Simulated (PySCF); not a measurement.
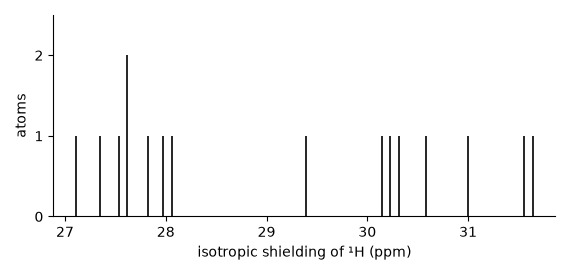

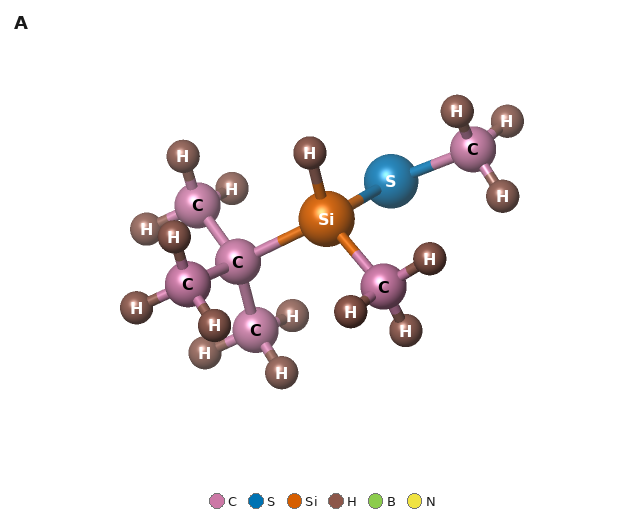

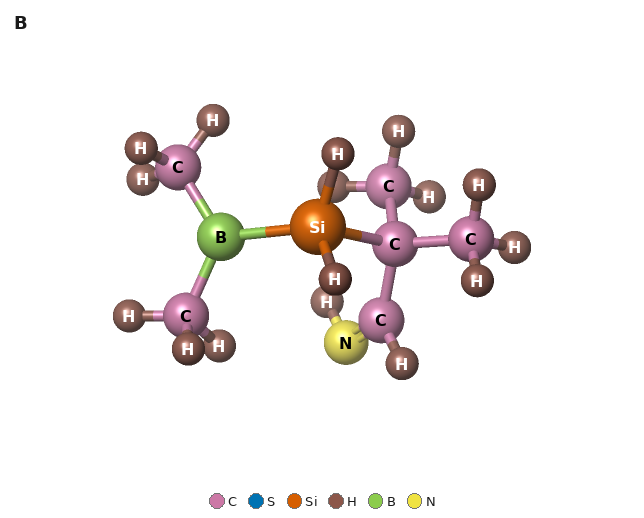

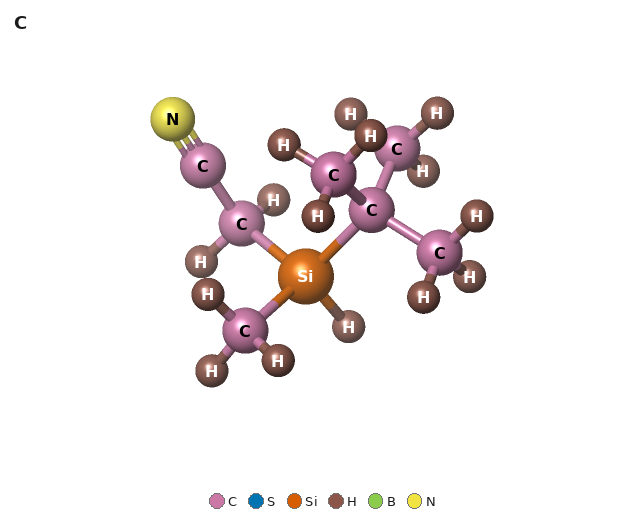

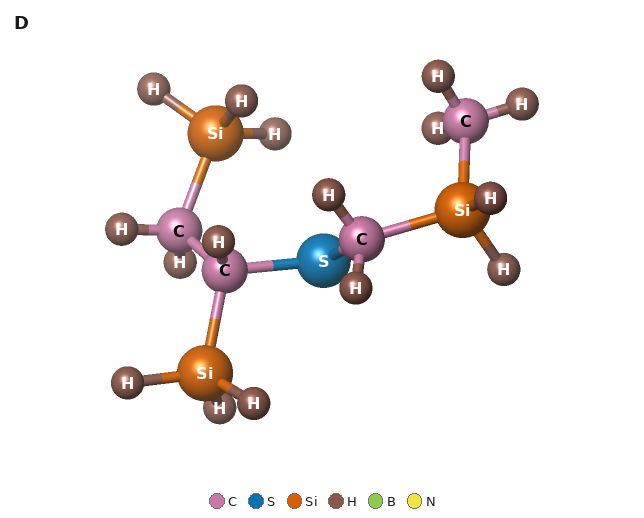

The sticks are computed shieldings of one of the molecules, for one fixed geometry (GFN2-xTB) with near-equal lines merged to their mean. Low shielding means a high chemical shift. Method: GIAO PBE0/pcSseg-1 NMR shielding, non-relativistic, gas phase (PySCF 2.14.0).

> Which molecule gives this pattern?

D, `C[SiH2]CS[C@H]([SiH3])C[SiH3]`. Its 16 H atoms give lines at 27.11, 27.35, 27.53, 27.61 (2 atoms), 27.83, 27.97, 28.06, 29.39, 30.15, 30.22, 30.32, 30.58, 31.00, 31.56, 31.64 ppm.

The geometry is semi-empirical. Around B, Si such bond lengths and angles can be off by a tenth of an ångström or more and by several degrees, and values that hang on the shape move with them.

Time and hardware: 4 timed runs behind this (PBE0/pcSseg-1 NMR shielding; inputs of 24 to 25 atoms) took 92 s to 2.1 min of wall time each, on one thread of Arm Neoverse N1. The hosts were shared with other jobs.
